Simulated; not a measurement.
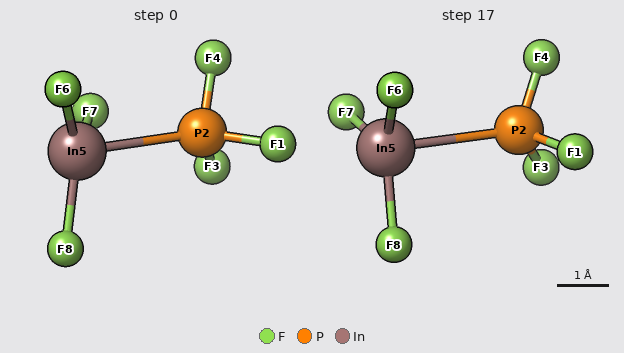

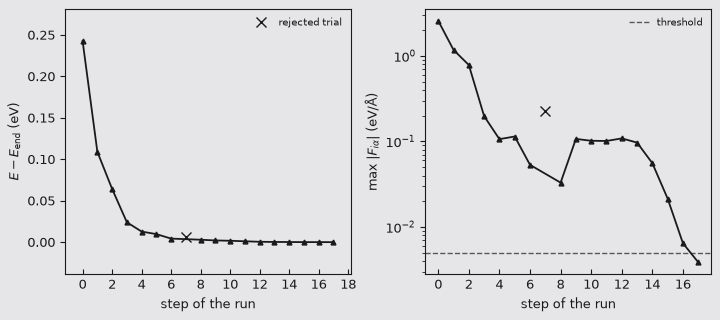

First and last geometry of a relaxation of InPF6, with the history of the run. The picture is a ball-and-stick view, seen at a tilt.

The start comes from GFN2-xTB.

These are results of RKS PBE0-D4/def2-TZVP, not measurements. Settings: force threshold 0.005 eV/Å; at most 150 steps.

What do the curves and the structures tell?

It converged. The energy falls by 0.243 eV in 16 accepted moves (17 points after the start). Largest force component: 2.6 eV/Å at the start, 0.0039 eV/Å at the end. The line search rejected the trial step at point 7 of the run, counted from 0. The atom that moves furthest after the best rigid fit is F7 (1.12 Å). Largest moves by element: F 1.12 Å, In 0.19 Å, P 0.15 Å. Some distances before and after: P2–In5 2.664 → 2.790 Å, In5–F7 1.996 → 1.935 Å, F1–P2 1.588 → 1.543 Å, P2–F3 1.562 → 1.543 Å. Bond angles that change, for instance: P2–In5–F7 60.9° → 94.9°, F1–P2–In5 139.2° → 117.1°, P2–In5–F6 107.9° → 94.5°.

| step | E − E(0), eV | largest force component, eV/Å | note |
| --- | --- | --- | --- |
| 0 | 0.0000 | 2.5789 |  |
| 1 | -0.1337 | 1.1785 |  |
| 2 | -0.1785 | 0.7842 |  |
| 3 | -0.2188 | 0.1978 |  |
| 4 | -0.2300 | 0.1065 |  |
| 5 | -0.2331 | 0.1144 |  |
| 6 | -0.2385 | 0.0533 |  |
| 7 | -0.2365 | 0.2255 | rejected |
| 8 | -0.2398 | 0.0330 |  |
| 9 | -0.2407 | 0.1072 |  |
| 10 | -0.2411 | 0.1020 |  |
| 11 | -0.2417 | 0.1014 |  |
| 12 | -0.2423 | 0.1088 |  |
| 13 | -0.2425 | 0.0971 |  |
| 14 | -0.2426 | 0.0557 |  |
| 15 | -0.2427 | 0.0215 |  |
| 16 | -0.2427 | 0.0064 |  |
| 17 | -0.2427 | 0.0039 |  |

Timing: the PBE0-D4/def2-TZVP relaxation behind this (8 atoms in its input) needed 48 s of wall time on 4 threads of AMD EPYC 9R45. Command: `dft run in.yaml --threads 4 --pin off --events-out ev --progress --plain --max-ram 11315MiB`. The host was shared, and the program was a development build.
